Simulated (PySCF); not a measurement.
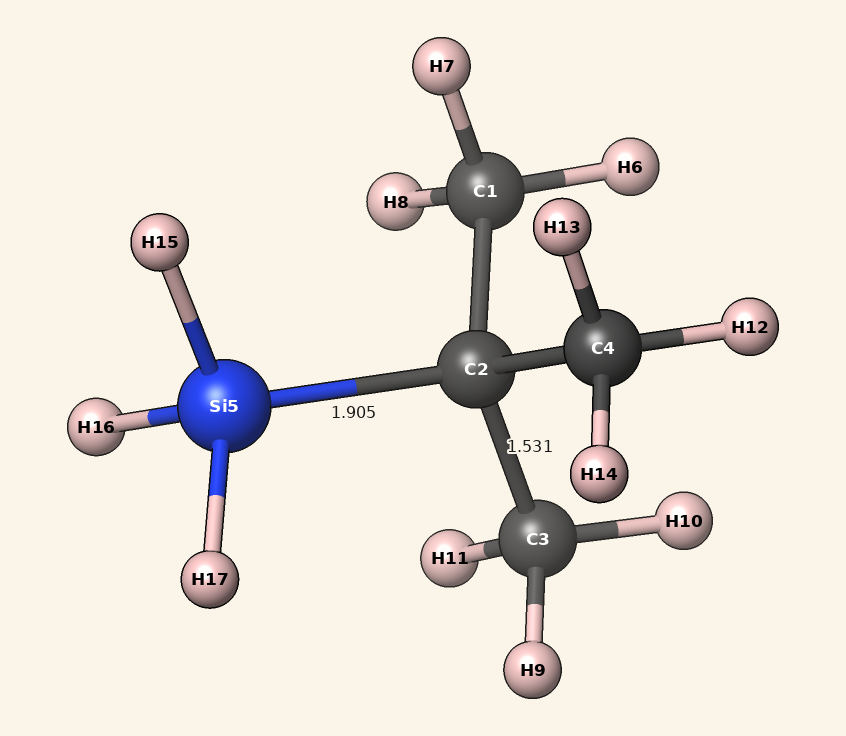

Bond lengths are marked in Å; every bond is drawn as one stick. The geometry was computed by an optimisation with PBE0-D3(BJ)/def2-SVP. No frequency run is at hand to confirm it as a minimum.

**Which of the marked bonds are single, double, triple or aromatic?**

C2–C3 single; C2–Si5 single.

**Give the structure as SMILES.**

CC(C)(C)[SiH3]

Run time: the PBE0-D3(BJ)/def2-SVP geometry optimisation behind this (17 atoms in its input) took 33 s on one thread (processor not recorded).
